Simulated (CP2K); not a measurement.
# NEXAFS of formylcyclopropane from linear-response TDDFT, part 3 of 3

Wanted: line positions and strengths at the C K edge of formylcyclopropane.

CP2K 2026.2; core excitations of formylcyclopropane by linear-response TDDFT with core-valence separation.

So far. Step 5 (Another functional, C K edge): Against PBEh(45%) in aug-cc-pVDZ, the leading lines move by -11.83 eV (C2, to 269.81), -14.76 eV (C3, to 269.54) and -15.18 eV (C4, to 267.90); the strength of C2's goes from 0.0679 to 0.0366. The next line of C2 over the strength cut lies 1.94 eV higher, against 4.79. Step 6 (Another basis, C K edge): Against PBEh(45%) in aug-cc-pVDZ, the leading lines move by -0.26 eV (C2, to 281.38), +0.25 eV (C3, to 284.55) and -0.15 eV (C4, to 282.93).

## 7. Scalar relativity, C K edge

Level of this step: core excitations by linear-response TDDFT with core-valence separation, all-electron GAPW, PBEh(45%) (CP2K).

Changed: relativity from none to ZORA.

Input file run.inp:

```
&GLOBAL
  PROJECT mol
  RUN_TYPE ENERGY
  PRINT_LEVEL LOW
  PREFERRED_DIAG_LIBRARY SCALAPACK
&END GLOBAL
&FORCE_EVAL
  &DFT
    BASIS_SET_FILE_NAME EMSL_BASIS_SETS
    POTENTIAL_FILE_NAME POTENTIAL
    AUTO_BASIS RI_XAS MEDIUM
    CHARGE 0
    &MGRID
      CUTOFF 300
      REL_CUTOFF 50
      NGRIDS 5
    &END MGRID
    &QS
      METHOD GAPW
    &END QS
    &POISSON
      PERIODIC NONE
      PSOLVER WAVELET
    &END POISSON
    &SCF
      SCF_GUESS ATOMIC
      EPS_SCF 1.0E-07
      MAX_SCF 60
    &END SCF
    &RELATIVISTIC
      METHOD ZORA
      ZORA_TYPE MP
      TRANSFORMATION ATOM
    &END RELATIVISTIC
    &XC
      &XC_FUNCTIONAL
        &HYB_GGA_XC_PBEH
          _BETA 0.45
        &END HYB_GGA_XC_PBEH
      &END XC_FUNCTIONAL
      &HF
        FRACTION 0.45
        &MEMORY
          MAX_MEMORY 4800
        &END MEMORY
      &END HF
    &END XC
    &XAS_TDP
      &DONOR_STATES
        DEFINE_EXCITED BY_INDEX
        ATOM_LIST 2 3 4
        STATE_TYPES 1s 1s 1s
        N_SEARCH 5
        LOCALIZE
      &END DONOR_STATES
      TAMM_DANCOFF T
      N_EXCITED 30
      GRID C 150 200
      &KERNEL
        RI_REGION 3
        &XC_FUNCTIONAL
          &HYB_GGA_XC_PBEH
            _BETA 0.45
          &END HYB_GGA_XC_PBEH
        &END XC_FUNCTIONAL
        &EXACT_EXCHANGE
          FRACTION 0.45
        &END EXACT_EXCHANGE
      &END KERNEL
    &END XAS_TDP
    &LOCALIZE
    &END LOCALIZE
  &END DFT
  &SUBSYS
    &CELL
      ABC 12 12 12
      PERIODIC NONE
    &END CELL
    &TOPOLOGY
      &CENTER_COORDINATES
      &END CENTER_COORDINATES
    &END TOPOLOGY
    &COORD
      O     2.009371   -0.769677   -0.382265
      C     1.546186    0.225403    0.168263
      C     0.101757    0.514961    0.309217
      C    -0.853303   -0.674739    0.445296
      C    -0.831007    0.088487   -0.831461
      H     2.231139    0.989937    0.610023
      H    -0.149908    1.429196    0.845171
      H    -1.694473   -0.546466    1.124015
      H    -0.369170   -1.649843    0.455945
      H    -1.654925    0.762779   -1.058490
      H    -0.335668   -0.370040   -1.685714
    &END COORD
    &KIND O
      BASIS_SET aug-cc-pVDZ
      POTENTIAL ALL
    &END KIND
    &KIND C
      BASIS_SET aug-cc-pVDZ
      POTENTIAL ALL
    &END KIND
    &KIND H
      BASIS_SET aug-cc-pVDZ
      POTENTIAL ALL
    &END KIND
  &END SUBSYS
&END FORCE_EVAL
```

Command:

```
OMP_NUM_THREADS=2 cp2k.psmp -i run.inp -o run.out
```

Numbers of over 12 decimals in the logs are rounded to 6 here.

Output:

```text
 [... SCF ...]
 Total energy:                                              -231.153973
 [...]
  # Start of calculations for donor state of type 1s for atom   3 of kind C
    The following localized MO(s) have been associated with the donor state(s)
    based on the overlap with the components of a minimal STO basis:
                                             Spin   MO index     overlap(sum)
                                                1          3          0.98176
[...]
Mulliken population analysis retricted to the associated MO(s) yields:
                                                  Spin  MO index     charge
                                                     1         2      0.987
    Calculations done:
    First singlet XAS excitation energy (eV):                281.940965
  !===========================================================================!
  !     End of TDDFPT driven X-rays absorption spectroscopy calculations      !
  !===========================================================================!
 ENERGY| Total FORCE_EVAL ( QS ) energy [hartree]           -231.153973
```

Run time: 67 s. Hardware: 2 threads of Arm Neoverse V1, shared host; peak memory 1.6 GiB.

Against PBEh(45%) in aug-cc-pVDZ, the leading lines move by +0.30 eV (C2, to 281.94), +0.29 eV (C3, to 284.59) and +0.29 eV (C4, to 283.37).

## 8. A changed run, C K edge

In this try the input is made faulty on purpose, to show what that does.

Input file run.inp:

```
&GLOBAL
  PROJECT mol
  RUN_TYPE ENERGY
  PRINT_LEVEL LOW
  PREFERRED_DIAG_LIBRARY SCALAPACK
&END GLOBAL
&FORCE_EVAL
  &DFT
    BASIS_SET_FILE_NAME EMSL_BASIS_SETS
    POTENTIAL_FILE_NAME POTENTIAL
    AUTO_BASIS RI_XAS MEDIUM
    CHARGE 0
    &MGRID
      CUTOFF 300
      REL_CUTOFF 50
      NGRIDS 5
    &END MGRID
    &QS
      METHOD GAPW
    &END QS
    &POISSON
      PERIODIC NONE
      PSOLVER WAVELET
    &END POISSON
    &SCF
      SCF_GUESS RESTART
      EPS_SCF 1.0E-07
      MAX_SCF 60
    &END SCF
    &XC
      &XC_FUNCTIONAL
        &HYB_GGA_XC_PBEH
          _BETA 0.45
        &END HYB_GGA_XC_PBEH
      &END XC_FUNCTIONAL
      &HF
        FRACTION 0.45
        &MEMORY
          MAX_MEMORY 4800
        &END MEMORY
      &END HF
    &END XC
    &XAS_TDP
      &DONOR_STATES
        DEFINE_EXCITED BY_INDEX
        ATOM_LIST 2 3 4
        STATE_TYPES 1s 1s 1s
        N_SEARCH 5
        LOCALIZE
      &END DONOR_STATES
      TAMM_DANCOFF T
      N_EXCITED 30
      GRID C 10 15
      &KERNEL
        RI_REGION 3
        &XC_FUNCTIONAL
          &HYB_GGA_XC_PBEH
            _BETA 0.45
          &END HYB_GGA_XC_PBEH
        &END XC_FUNCTIONAL
        &EXACT_EXCHANGE
          FRACTION 0.45
        &END EXACT_EXCHANGE
      &END KERNEL
    &END XAS_TDP
    &LOCALIZE
    &END LOCALIZE
  &END DFT
  &SUBSYS
    &CELL
      ABC 12 12 12
      PERIODIC NONE
    &END CELL
    &TOPOLOGY
      &CENTER_COORDINATES
      &END CENTER_COORDINATES
    &END TOPOLOGY
    &COORD
      O     2.009371   -0.769677   -0.382265
      C     1.546186    0.225403    0.168263
      C     0.101757    0.514961    0.309217
      C    -0.853303   -0.674739    0.445296
      C    -0.831007    0.088487   -0.831461
      H     2.231139    0.989937    0.610023
      H    -0.149908    1.429196    0.845171
      H    -1.694473   -0.546466    1.124015
      H    -0.369170   -1.649843    0.455945
      H    -1.654925    0.762779   -1.058490
      H    -0.335668   -0.370040   -1.685714
    &END COORD
    &KIND O
      BASIS_SET aug-cc-pVDZ
      POTENTIAL ALL
    &END KIND
    &KIND C
      BASIS_SET aug-cc-pVDZ
      POTENTIAL ALL
    &END KIND
    &KIND H
      BASIS_SET aug-cc-pVDZ
      POTENTIAL ALL
    &END KIND
  &END SUBSYS
&END FORCE_EVAL
```

Output:

```text
 [... SCF ...]
 Total energy:                                              -230.999703
 [...]
  # Start of calculations for donor state of type 1s for atom   3 of kind C
    The following localized MO(s) have been associated with the donor state(s)
    based on the overlap with the components of a minimal STO basis:
                                             Spin   MO index     overlap(sum)
                                                1          3          0.98955
[...]
Mulliken population analysis retricted to the associated MO(s) yields:
                                                  Spin  MO index     charge
                                                     1         2      0.993
    Calculations done:
    First singlet XAS excitation energy (eV):                281.648220
  !===========================================================================!
  !     End of TDDFPT driven X-rays absorption spectroscopy calculations      !
  !===========================================================================!
 ENERGY| Total FORCE_EVAL ( QS ) energy [hartree]           -230.999703
```

Run time: 17 s. Hardware: 2 threads; peak memory 1.4 GiB; 29 s of CPU time.

The input has a fault: the atomic grid of the kernel is far too coarse. Against PBEh(45%) in aug-cc-pVDZ, the leading lines move by +0.01 eV (C2, to 281.65), +0.01 eV (C3, to 284.31) and +0.01 eV (C4, to 283.09).

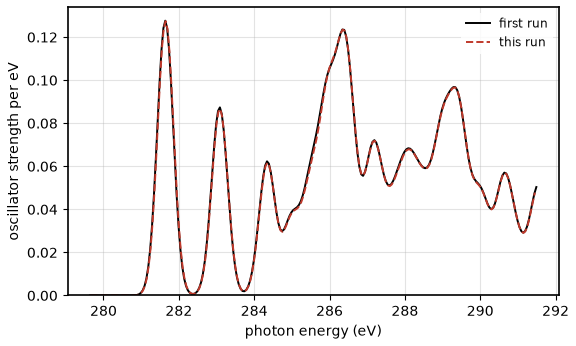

This run beside the first.

## 9. The C K edge level by level

```
           level  exact exchange (%)  C2 (eV)  C3 (eV)  C4 (eV)
             PBE                   0   269.81   269.54   267.90
       PBEh(45%)                  45   281.64   284.30   283.08
PBEh(45%) + GW2X                  45   288.43   289.98   288.99
```

Leading lines.

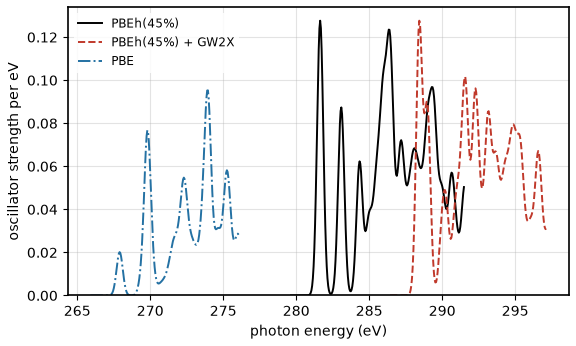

The spectrum at each level.

## 10. Summary of results

```
C 1s ionisation energy, PBEh(45%) + GW2X  : C2 295.30, C3 292.27 and C4 292.36 eV
C K edge, leading lines, PBEh(45%) + GW2X : C2 288.43 eV, C3 289.98 eV and C4 288.99 eV
```

In words: ZORA raises the C K line by 0.30 eV in this basis. At the C K edge the leading line of C2 moves from 269.8 eV (PBE) to 281.6 eV (PBEh(45%)); with GW2X it lies at 288.4 eV (PBEh(45%)). At PBEh(45%) + GW2X the leading lines run from C2 (bonded to C, O and H) to C3 (bonded to 3 C and H) over 1.55 eV. Lines are vertical, at one geometry, with no vibrational structure. GW2X ionisation energies and lines can be off by 1 to 2 eV either way, and a good line position may hide errors that cancel. These values hold no scalar relativity, about 0.1 eV for C 1s. Rydberg lines, and the discretised continuum above threshold, depend on the basis and the box.

[Banner, clock and machine lines of the logs are left out without a mark of their own.]

[Logs are printed without paths, hosts, clocks, repeated set-up lines and the standing remarks that a program may print on its own settings, such as how far it seeks lower states.]

[Hosts, paths, dates, database ids (printed as entryN), source tags and the programs' standing remarks are cut or masked in the printed files.]
